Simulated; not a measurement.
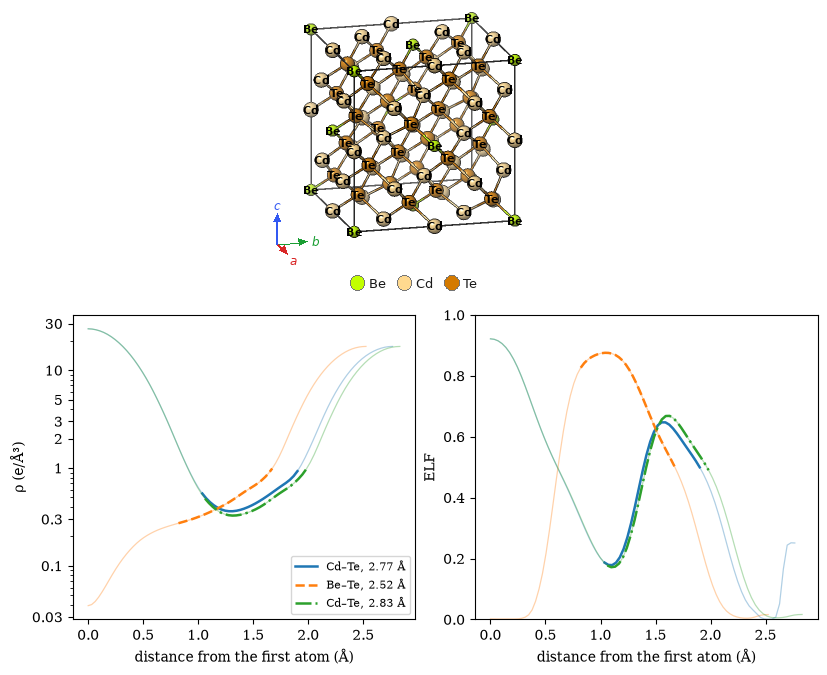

*BeCd7Te8. Valence electron density and electron localisation function along straight lines between neighbouring atoms. Thin, pale parts lie inside the atomic spheres. The structure is drawn too.*

Space group F-43m; a generated structure, not necessarily the stable one.

These are results of DFT PBEsol, scalar-relativistic, plane waves, PAW, not measurements.

The density is the valence pseudo-density of a PAW calculation; it isn't the true density close to the nuclei.

BeCd7Te8, 64 atoms, a = 12.76 Å, b = 12.76 Å, c = 12.76 Å, α = 90.00°, β = 90.00°, γ = 90.00°.

> What can be read from the curves?

Cd–Te (2.77 Å): the density is about 0.37 e/Å³ at the midpoint; the ELF is about 0.50 at the midpoint and 0.20 at its lowest between the atoms.
Be–Te (2.52 Å): ρ at the midpoint is about 0.44 e/Å³; the ELF peaks at about 0.90 between the atoms; a covalent bond.
Cd–Te (2.83 Å): ρ is about 0.34 e/Å³ halfway; the ELF is about 0.50 at the midpoint.

The PBEsol cell relaxation behind this (16 atoms in its input) took 1.9 min of wall time on 4 threads of Arm Neoverse V1, with a peak memory of 2 GiB. Command: `dft run input.yaml --threads 4 --pin off --max-ram 10240MiB --backend cpu --events-out ev --progress --plain --runs-dir out`. The host was shared, and the program was a development build.
